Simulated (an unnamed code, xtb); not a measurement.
Redistribution: C4H10 + C4H10S → C3H8S + C5H12

Species: C4H10 (isobutane) `CC(C)C`, singlet; C4H10S (isobutyl mercaptan) `CC(C)CS`, singlet; C3H8S (2-propanethiol) `CC(C)S`, singlet; C5H12 `CCC(C)C`, singlet. The partners trade CH3 for SH; both sit on C, so the bond types are kept.

Shapes, held fixed at every level: PBE0-D4/def2-TZVP. Flexible molecules stand in one conformer, not always the lowest. Programs: unnamed code, xtb 6.7.1, xtb 6.7.1 later snapshot. Electronic energies: no zero-point or thermal term.

```
               level                    kind  ΔE (kJ/mol)  less CCSD(T)/CBS estimate
            GFN0-xTB          semi-empirical         +0.6                       +2.3
       HF/def2-TZVPP            Hartree–Fock         -0.5                       +1.2
   PBE-D4/def2-TZVPP                     GGA         -2.8                       -1.1
  PBE0-D4/def2-TZVPP           global hybrid         -2.1                       -0.4
  wB97M-V/def2-TZVPP  range-separated hybrid         -1.8                       -0.1
  wB97X-V/def2-TZVPP  range-separated hybrid         -1.6                       +0.1
      MP2/def2-TZVPP     perturbation theory         -1.2                       +0.5
     CCSD/def2-TZVPP   coupled cluster or CI         -0.9                       +0.8
CCSD(T)/CBS estimate   coupled cluster or CI         -1.7                        0.0
```

The highest level, CCSD(T)/CBS estimate, gives ΔE = -1.7 kJ/mol; the levels span -2.8 to +0.6. That is about zero within the method's error. They disagree on the sign: 1 of 9 are positive. The column of differences is taken from that level and isn't an error. No measured value is set beside it here. The CBS estimate extrapolates MP2 from def2-TZVPP and def2-QZVPP and adds CCSD(T) − MP2 in the triple-zeta set, cores frozen.

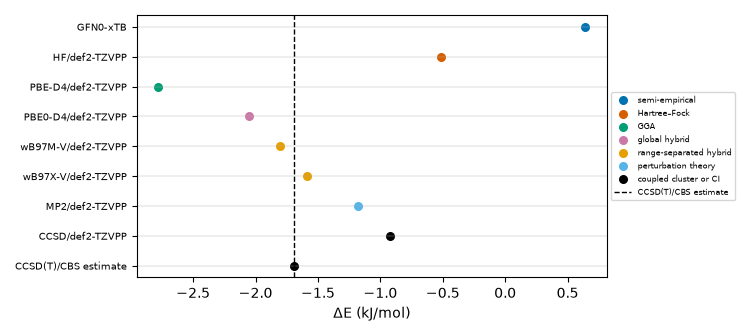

The values of the table, level by level.

Time and hardware: 35 of the runs behind this took 1 to 4 threads of various AMD EPYC, Arm Neoverse and Intel Xeon processors (where recorded), plus one NVIDIA H100 GPU for 5 of the runs. Among them: PBE0-D4/def2-TZVP vibrational analysis in the unnamed code (2 runs, 12 to 14 atoms), 83 to 93 s each on 4 threads. Each time covers all that its run computed. Some hosts and some GPUs were shared with other jobs. The unnamed code was a development build.
